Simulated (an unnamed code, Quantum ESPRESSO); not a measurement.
# AlCu in the L11 ordering: electron–phonon coupling with Quantum ESPRESSO, part 2 of 4

Each step names its level of theory.

So far. Step 2 (Tight relaxation): The largest force is now zero by symmetry and the largest stress component 0.0084 GPa. Step 3 (Ground state with pw.x): With these potentials, mesh and smearing the cell is at -0.42 GPa. The relaxed cell has a = 2.784, c = 12.335 Å (conventional setting).

The structure was built from a prototype and need not be the compound's stable phase.

## (4) Second program, linear response: Methfessel–Paxton smearing of 0.2 eV

Level of this step: DFT PBE, scalar-relativistic, plane waves, GBRV ultrasoft pseudopotentials (Quantum ESPRESSO).

ph.x gives each mode's frequency and linewidth; λ of a mode follows from Gaussian double-delta sums over the k mesh, here at four widths.

Contents of ph.in:

```
phonons and couplings
 &inputph
    prefix='x',
    outdir='./tmp',
    tr2_ph=1.0d-15,
    fildyn='x.dyn',
    fildvscf='dvscf',
    ldisp=.true.,
    nq1=2,
    nq2=2,
    nq3=2,
    electron_phonon='simple',
    el_ph_ngauss=0,
    el_ph_sigma=0.00734986,
    el_ph_nsigma=4,
    alpha_mix(1)=0.5,
    amass(1)=26.9815,
    amass(2)=63.546,
 /
```

On the command line:

```console
$ OMP_NUM_THREADS=1 mpirun -n 4 ph.x -nk 4 -in ph.in > ph.x.log
```

What it wrote:

```text
[banner, memory and clock lines left out]
Program PHONON v.7.5

     ./tmp/x.save/

     IMPORTANT: XC functional enforced from input :
     Exchange-correlation= PBE
                           (   1   4   3   4   0   0   0)
     Any further DFT definition will be discarded
     Please, verify this is what you really want

     G-vector sticks info

     Reading collected, re-writing distributed wavefunctions in ./tmp/

     Dynamical matrices for ( 2, 2, 2)  uniform grid of q-points
     (   4 q-points):
       N         xq(1)         xq(2)         xq(3)
       1   0.000000000   0.000000000   0.000000000
       2   0.270433302   0.270433302  -0.850816888
       3   0.540866605  -0.580383586  -0.580383586
       4  -0.309950284  -0.309950284  -0.309950284

     Number and degeneracy of irreps per q-point
       N         xq(1)         xq(2)         xq(3)   N irreps
       1   0.000000000   0.000000000   0.000000000       4
        1   1   2   2
       2   0.270433302   0.270433302  -0.850816888       6
     No degeneracy
       3   0.540866605  -0.580383586  -0.580383586       6
     No degeneracy
       4  -0.309950284  -0.309950284  -0.309950284       4
        1   2   1   2

     Saving dvscf to file. Distribute only q points, not irreducible representations.

     Calculation of q =    0.0000000   0.0000000   0.0000000

     phonons and couplings

     bravais-lattice index     =            0
     lattice parameter (alat)  =       8.3429  a.u.
     unit-cell volume          =     186.2774 (a.u.)^3
     number of atoms/cell      =            2
     number of atomic types    =            2
     kinetic-energy cut-off    =      52.0000  Ry
     charge density cut-off    =     416.0000  Ry
     convergence threshold     =      1.0E-15
     beta                      =       0.5000
     number of iterations used =            4
     Exchange-correlation= PBE
                           (   1   4   3   4   0   0   0)

     celldm(1)=    8.34287  celldm(2)=    0.00000  celldm(3)=    0.00000
     celldm(4)=    0.00000  celldm(5)=    0.00000  celldm(6)=    0.00000

     crystal axes: (cart. coord. in units of alat)
               a(1) = (  0.8350  0.3891  0.3891 )
               a(2) = (  0.3891  0.8350  0.3891 )
               a(3) = (  0.3891  0.3891  0.8350 )

     reciprocal axes: (cart. coord. in units 2 pi/alat)
               b(1) = (  1.7016 -0.5409 -0.5409 )
               b(2) = ( -0.5409  1.7016 -0.5409 )
               b(3) = ( -0.5409 -0.5409  1.7016 )

     Atoms inside the unit cell:

     Cartesian axes

     site n.  atom      mass           positions (alat units)
        1  Al     26.9815   tau(    1) = (    0.00000    0.00000    0.00000  )
        2  Cu     63.5460   tau(    2) = (    0.80658    0.80658    0.80658  )

     Computing dynamical matrix for
                    q = (   0.0000000   0.0000000   0.0000000 )

     13 Sym.Ops. (with q -> -q+G )

     G cutoff =  733.4407  (  26637 G-vectors)     FFT grid: ( 60, 60, 60)
     G cutoff =  366.7204  (   9377 G-vectors)  smooth grid: ( 40, 40, 40)

     number of k points=    65  Methfessel-Paxton smearing, width (Ry)=  0.0147

     PseudoPot. # 1 for Al read from file:
     ./pseudo/Al.upf
     Pseudo is Ultrasoft + core correction, Zval =  3.0
     Using radial grid of  893 points,  3 beta functions with:
                l(1) =   0
                l(2) =   1
                l(3) =   2
     Q(r) pseudized with  8 coefficients,  rinner =    0.900   0.900   0.900
                                                       0.900   0.900

     PseudoPot. # 2 for Cu read from file:
     ./pseudo/Cu.upf
     Pseudo is Ultrasoft + core correction, Zval = 19.0
     Using radial grid of  867 points,  6 beta functions with:
                l(1) =   0
                l(2) =   0
                l(3) =   1
                l(4) =   1
                l(5) =   2
                l(6) =   2
     Q(r) pseudized with  8 coefficients,  rinner =    1.150   1.150   1.150
                                                       1.150   1.150

     Mode symmetry, D_3d (-3m)  point group:

     Atomic displacements:
     There are    4 irreducible representations

     Representation     1      1 modes -  To be done

     Representation     2      1 modes -  To be done

     Representation     3      2 modes -  To be done

     Representation     4      2 modes -  To be done

     Alpha used in Ewald sum =   2.8000

     Representation #   1 mode #   1

     Self-consistent Calculation

     Pert. #  1: Fermi energy shift (Ry) =     0.0000E+00     0.0000E+00

      thresh= 1.000E-02 alpha_mix =  0.500 |ddv_scf|^2 =  4.527E-07

     Pert. #  1: Fermi energy shift (Ry) =     0.0000E+00     0.0000E+00

      thresh= 6.728E-05 alpha_mix =  0.500 |ddv_scf|^2 =  4.494E-08

     Pert. #  1: Fermi energy shift (Ry) =     0.0000E+00     0.0000E+00

      thresh= 2.120E-05 alpha_mix =  0.500 |ddv_scf|^2 =  4.811E-09

     Pert. #  1: Fermi energy shift (Ry) =     0.0000E+00     0.0000E+00

      thresh= 6.936E-06 alpha_mix =  0.500 |ddv_scf|^2 =  6.214E-12

     Pert. #  1: Fermi energy shift (Ry) =     0.0000E+00     0.0000E+00

      thresh= 2.493E-07 alpha_mix =  0.500 |ddv_scf|^2 =  2.847E-13

     Pert. #  1: Fermi energy shift (Ry) =     0.0000E+00     0.0000E+00

      thresh= 5.336E-08 alpha_mix =  0.500 |ddv_scf|^2 =  1.065E-14

     Pert. #  1: Fermi energy shift (Ry) =     0.0000E+00     0.0000E+00

      thresh= 1.032E-08 alpha_mix =  0.500 |ddv_scf|^2 =  1.781E-17

     End of self-consistent calculation

     Convergence has been achieved

     Representation #   2 mode #   2

     Self-consistent Calculation

     Pert. #  1: Fermi energy shift (Ry) =     0.0000E+00     0.0000E+00

      thresh= 1.000E-02 alpha_mix =  0.500 |ddv_scf|^2 =  1.262E-04

     Pert. #  1: Fermi energy shift (Ry) =     0.0000E+00     0.0000E+00

      thresh= 1.123E-03 alpha_mix =  0.500 |ddv_scf|^2 =  9.220E-06

     Pert. #  1: Fermi energy shift (Ry) =     0.0000E+00     0.0000E+00

      thresh= 3.037E-04 alpha_mix =  0.500 |ddv_scf|^2 =  4.359E-07

     Pert. #  1: Fermi energy shift (Ry) =     0.0000E+00     0.0000E+00

      thresh= 6.602E-05 alpha_mix =  0.500 |ddv_scf|^2 =  7.391E-10

     Pert. #  1: Fermi energy shift (Ry) =     0.0000E+00     0.0000E+00

      thresh= 2.719E-06 alpha_mix =  0.500 |ddv_scf|^2 =  3.765E-11

     Pert. #  1: Fermi energy shift (Ry) =     0.0000E+00     0.0000E+00

      thresh= 6.136E-07 alpha_mix =  0.500 |ddv_scf|^2 =  1.950E-12

     Pert. #  1: Fermi energy shift (Ry) =     0.0000E+00     0.0000E+00

      thresh= 1.396E-07 alpha_mix =  0.500 |ddv_scf|^2 =  1.531E-14

[...]
0.900   0.900

     PseudoPot. # 2 for Cu read from file:
     ./pseudo/Cu.upf
     Pseudo is Ultrasoft + core correction, Zval = 19.0
     Using radial grid of  867 points,  6 beta functions with:
[...]
Q(r) pseudized with  8 coefficients,  rinner =    1.150   1.150   1.150
                                                       1.150   1.150

     atomic species   valence    mass     pseudopotential
     Al                3.00    26.98150     Al( 1.00)
     Cu               19.00    63.54600     Cu( 1.00)

     12 Sym. Ops., with inversion, found

   Cartesian axes

     site n.     atom                  positions (alat units)
         1        Al     tau(   1) = (   0.0000000   0.0000000   0.0000000  )
         2        Cu     tau(   2) = (   0.8065810   0.8065810   0.8065810  )

     number of k points=   130  Methfessel-Paxton smearing, width (Ry)=  0.0147

     Number of k-points >= 100: set verbosity='high' to print them.

     Dense  grid:    26637 G-vectors     FFT dimensions: (  60,  60,  60)

     Smooth grid:     9377 G-vectors     FFT dimensions: (  40,  40,  40)

     The potential is recalculated from file :
     ./tmp/_ph0/x.q_4/x.save/charge-density

     Starting wfcs are   17 atomic +    4 random wfcs

     Band Structure Calculation
     Davidson diagonalization with overlap

     ethr =  4.55E-11,  avg # of iterations = 14.2

     End of band structure calculation

     Number of k-points >= 100: set verbosity='high' to print the bands.

     the Fermi energy is    11.7509 ev

     Writing config to output data dir ./tmp/_ph0/x.q_4/x.save/ :
     XML data file

     phonons and couplings

     bravais-lattice index     =            0
     lattice parameter (alat)  =       8.3429  a.u.
     unit-cell volume          =     186.2774 (a.u.)^3
     number of atoms/cell      =            2
     number of atomic types    =            2
     kinetic-energy cut-off    =      52.0000  Ry
     charge density cut-off    =     416.0000  Ry
     convergence threshold     =      1.0E-15
     beta                      =       0.5000
     number of iterations used =            4
     Exchange-correlation= PBE
                           (   1   4   3   4   0   0   0)

     celldm(1)=    8.34287  celldm(2)=    0.00000  celldm(3)=    0.00000
     celldm(4)=    0.00000  celldm(5)=    0.00000  celldm(6)=    0.00000

     crystal axes: (cart. coord. in units of alat)
               a(1) = (  0.8350  0.3891  0.3891 )
               a(2) = (  0.3891  0.8350  0.3891 )
               a(3) = (  0.3891  0.3891  0.8350 )

     reciprocal axes: (cart. coord. in units 2 pi/alat)
               b(1) = (  1.7016 -0.5409 -0.5409 )
               b(2) = ( -0.5409  1.7016 -0.5409 )
               b(3) = ( -0.5409 -0.5409  1.7016 )

     Atoms inside the unit cell:

     Cartesian axes

     site n.  atom      mass           positions (alat units)
        1  Al     26.9815   tau(    1) = (    0.00000    0.00000    0.00000  )
        2  Cu     63.5460   tau(    2) = (    0.80658    0.80658    0.80658  )

     Computing dynamical matrix for
                    q = (  -0.3099503  -0.3099503  -0.3099503 )

     13 Sym.Ops. (with q -> -q+G )

     G cutoff =  733.4407  (  26637 G-vectors)     FFT grid: ( 60, 60, 60)
     G cutoff =  366.7204  (   9377 G-vectors)  smooth grid: ( 40, 40, 40)

     number of k points=   130  Methfessel-Paxton smearing, width (Ry)=  0.0147

     PseudoPot. # 1 for Al read from file:
     ./pseudo/Al.upf
     Pseudo is Ultrasoft + core correction, Zval =  3.0
     Using radial grid of  893 points,  3 beta functions with:
[...]
l(2) =   1
                l(3) =   2
     Q(r) pseudized with  8 coefficients,  rinner =    0.900   0.900   0.900
                                                       0.900   0.900

     PseudoPot. # 2 for Cu read from file:
     ./pseudo/Cu.upf
     Pseudo is Ultrasoft + core correction, Zval = 19.0
     Using radial grid of  867 points,  6 beta functions with:
                l(1) =   0
                l(2) =   0
                l(3) =   1
                l(4) =   1
                l(5) =   2
                l(6) =   2
     Q(r) pseudized with  8 coefficients,  rinner =    1.150   1.150   1.150
                                                       1.150   1.150

     Mode symmetry, D_3d (-3m)  point group:

     Atomic displacements:
     There are    4 irreducible representations

     Representation     1      1 modes -  To be done

     Representation     2      2 modes -  To be done

     Representation     3      1 modes -  To be done

     Representation     4      2 modes -  To be done

     Alpha used in Ewald sum =   2.8000

     Representation #   1 mode #   1

     Self-consistent Calculation

[...]
End of self-consistent calculation

     Convergence has been achieved

     Representation #   2 modes #   2   3

     Self-consistent Calculation

[...]
End of self-consistent calculation

     Convergence has been achieved

     Representation #   3 mode #   4

     Self-consistent Calculation

[...]
thresh= 2.497E-07 alpha_mix =  0.500 |ddv_scf|^2 =  4.088E-13

      thresh= 6.394E-08 alpha_mix =  0.500 |ddv_scf|^2 =  6.944E-16

     End of self-consistent calculation

     Convergence has been achieved

     Representation #   4 modes #   5   6

     Self-consistent Calculation

      thresh= 1.000E-02 alpha_mix =  0.500 |ddv_scf|^2 =  1.514E-08

      thresh= 1.230E-05 alpha_mix =  0.500 |ddv_scf|^2 =  3.422E-09

      thresh= 5.850E-06 alpha_mix =  0.500 |ddv_scf|^2 =  7.042E-12

      thresh= 2.654E-07 alpha_mix =  0.500 |ddv_scf|^2 =  8.922E-14

      thresh= 2.987E-08 alpha_mix =  0.500 |ddv_scf|^2 =  7.371E-15

      thresh= 8.586E-09 alpha_mix =  0.500 |ddv_scf|^2 =  3.941E-17

     End of self-consistent calculation

     Convergence has been achieved

     Number of q in the star =    1
     List of q in the star:
          1  -0.309950284  -0.309950284  -0.309950284

     Diagonalizing the dynamical matrix

     q = (   -0.309950284  -0.309950284  -0.309950284 )

 **************************************************************************
     freq (    1) =       2.848650 [THz] =      95.020749 [cm-1]
     freq (    2) =       2.848650 [THz] =      95.020749 [cm-1]
     freq (    3) =       4.250772 [THz] =     141.790497 [cm-1]
     freq (    4) =       4.250772 [THz] =     141.790497 [cm-1]
     freq (    5) =       5.050833 [THz] =     168.477644 [cm-1]
     freq (    6) =       9.063901 [THz] =     302.339202 [cm-1]
 **************************************************************************

     Mode symmetry, D_3d (-3m)  point group:

     freq (   1-   2) =         95.0  [cm-1]   --> E_g  L_3
     freq (   3-   4) =        141.8  [cm-1]   --> E_u  L_3'
     freq (   5-   5) =        168.5  [cm-1]   --> A_1g L_1
     freq (   6-   6) =        302.3  [cm-1]   --> A_2u L_2'

     Gaussian Broadening:   0.007 Ry, ngauss=   0
     DOS =  2.155226 states/spin/Ry/Unit Cell at Ef= 11.751520 eV
     double delta at Ef =  0.049603
[...]
Gaussian Broadening:   0.015 Ry, ngauss=   0
     DOS =  2.704135 states/spin/Ry/Unit Cell at Ef= 11.768279 eV
     double delta at Ef =  7.331006
[...]
Gaussian Broadening:   0.022 Ry, ngauss=   0
     DOS =  3.103286 states/spin/Ry/Unit Cell at Ef= 11.779808 eV
     double delta at Ef = 15.860668
[...]
lambda(    5)=  0.0174   gamma=    1.31 GHz
     lambda(    6)=  0.0086   gamma=    2.08 GHz

     Gaussian Broadening:   0.029 Ry, ngauss=   0
     DOS =  3.265077 states/spin/Ry/Unit Cell at Ef= 11.789223 eV
     double delta at Ef = 19.514569
     lambda(    1)=  0.0727   gamma=    1.84 GHz
     lambda(    2)=  0.0727   gamma=    1.84 GHz
     lambda(    3)=  0.0069   gamma=    0.39 GHz
     lambda(    4)=  0.0069   gamma=    0.39 GHz
     lambda(    5)=  0.0181   gamma=    1.44 GHz
     lambda(    6)=  0.0126   gamma=    3.22 GHz
```

Numbers from this step:

```yaml
highest_frequency_solved_or_plainly_interpolated: 341.4 cm⁻¹
omega_log_against_width: 33.63, 30.61, 26.29, 25.13 meV, at widths 0.1 to 0.4 eV
```

As ph.x prints them, no sum rule imposed; at the zone centre the sum is no linewidth. Double-delta sums:

```
  q1    q2    q3  star  mode  omega (meV)  lambda_q, sigma 0.1 eV  lambda_q, sigma 0.2 eV  lambda_q, sigma 0.3 eV  lambda_q, sigma 0.4 eV  half width at sigma 0.2 (meV)
   0     0     0     1     1        1.138                       0                       0                       0                       0                              0
   0     0     0     1     2        1.544                       0                       0                       0                       0                              0
   0     0     0     1     3        1.544                       0                       0                       0                       0                              0
   0     0     0     1     4        20.44                       0                 2.00e-4                  0.0035                  0.0066                        4.14e-5
   0     0     0     1     5        20.44                       0                 2.00e-4                  0.0035                  0.0066                        4.14e-5
   0     0     0     1     6        36.72                       0                 2.00e-4                  0.0031                  0.0061                        1.65e-4
   0     0  -0.5     3     1        12.91                 3.00e-4                  0.0387                  0.0733                  0.0796                       0.004012
   0     0  -0.5     3     2        18.82                  0.0836                  0.0236                  0.0188                  0.0161                       0.005211
   0     0  -0.5     3     3         19.3                  0.1501                  0.0435                  0.0342                   0.031                        0.01013
   0     0  -0.5     3     4        27.23                       0                  0.0026                  0.0052                  0.0074                       0.001199
   0     0  -0.5     3     5        30.66                  0.0206                   0.019                  0.0309                  0.0314                        0.01117
   0     0  -0.5     3     6        42.12                  0.5563                  0.1594                  0.1338                  0.1279                         0.1766
   0  -0.5  -0.5     3     1        13.24                 9.00e-4                  0.0095                  0.0125                  0.0111                       0.001034
   0  -0.5  -0.5     3     2        13.75                  0.0021                  0.0056                  0.0037                  0.0031                        6.62e-4
   0  -0.5  -0.5     3     3        18.28                  0.0019                  0.0051                  0.0034                  0.0028                       0.001075
   0  -0.5  -0.5     3     4        27.98                 4.00e-4                  0.0111                    0.02                  0.0197                       0.005418
   0  -0.5  -0.5     3     5        33.42                  0.0075                  0.0199                  0.0129                    0.01                        0.01385
   0  -0.5  -0.5     3     6        42.33                  0.0558                  0.1488                  0.0964                  0.0682                         0.1665
-0.5  -0.5  -0.5     1     1        11.78                       0                  0.0279                  0.0662                  0.0727                        0.00244
-0.5  -0.5  -0.5     1     2        11.78                       0                  0.0279                  0.0662                  0.0727                        0.00244
-0.5  -0.5  -0.5     1     3        17.58                       0                  0.0019                  0.0048                  0.0069                        3.72e-4
-0.5  -0.5  -0.5     1     4        17.58                       0                  0.0019                  0.0048                  0.0069                        3.72e-4
-0.5  -0.5  -0.5     1     5        20.89                 1.00e-4                  0.0105                  0.0174                  0.0181                       0.002854
-0.5  -0.5  -0.5     1     6        37.49                       0                  0.0024                  0.0086                  0.0126                       0.002151
```

Mean over the q mesh without its centre; few wavevectors enter, so none of the widths can be taken as converged. The coupling constant λ, lambda by Gaussian width:

```
Gaussian width (eV)  coupling constant λ, lambda
              0.100                        0.377
              0.200                        0.219
              0.300                        0.215
              0.400                        0.202
```

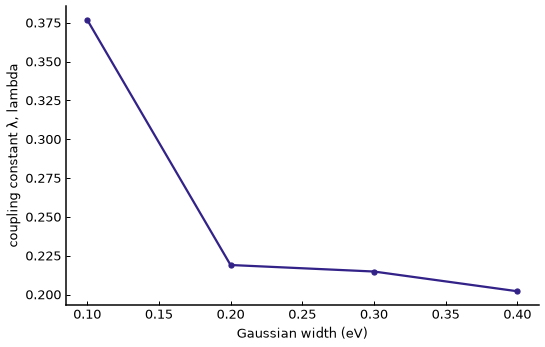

Coupling constant λ, lambda, plotted against Gaussian width.

λ runs from 0.377 at 0.1 eV to 0.202 at 0.4 eV.

(Continued in part 3 of 4.)

[Logs are printed without paths, hosts, clocks, repeated set-up lines and the standing remarks that a program may print on its own settings, such as how far it seeks lower states.]

[Hosts, paths, dates, database ids (printed as entryN), source tags and the programs' standing remarks are cut or masked in the printed files.]
